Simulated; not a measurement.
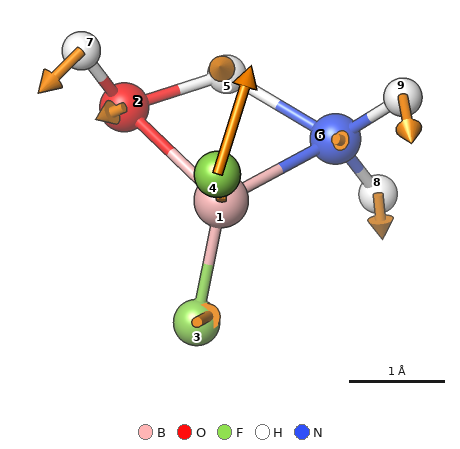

A constrained relaxation of BNH4OF2. The starting structure is drawn; orange arrows show the displacements, magnified 30 times. The two geometries are superimposed by the best rigid fit.

The picture is a ball-and-stick view, seen from a free direction.

The reaction that was planned forms B1–N6, O2–H5 and breaks B1–O2, H5–N6 (atoms numbered from 1 in input order).

The calculation used an electronic-structure code, RKS PBE0-D4/def2-SVP. (held fixed: the distance between atoms 1 (B) and 6 (N), the distance between atoms 2 (O) and 5 (H), the distance between atoms 1 (B) and 2 (O), the distance between atoms 5 (H) and 6 (N), counting from 1; force threshold 0.04 eV/Å; at most 150 steps)

Which element moves most?

Answer. Fluorine: up to 0.041 Å, against 0.025 Å for hydrogen.

What happened in the run?

Answer. The atom that moves furthest after the best rigid fit is F4 (0.041 Å). By element the largest moves are F 0.041 Å, H 0.025 Å, O 0.013 Å, B 0.010 Å, N 0.008 Å. Among the contacts that change: B1–F3 1.344 → 1.353 Å, B1–F4 1.357 → 1.365 Å, N6–H8 1.011 → 1.018 Å, O2–H7 0.962 → 0.966 Å. Bond angles that change, for instance: F3–B1–F4 114.0° → 116.0°. The energy falls by 1.84 kJ/mol in 2 geometry steps. The largest force component left free by the constraints goes from 0.33 to 0.036 eV/Å.

The PBE0-D4/def2-SVP run behind this (9 atoms in its input) took 20 s of wall time on 4 threads of Intel Xeon at 2.5 GHz. Launch command: `dft run in.yaml --threads 4 --pin off --events-out ev --progress --plain --max-ram 9574MiB`. The host was shared, and the program was a development build.
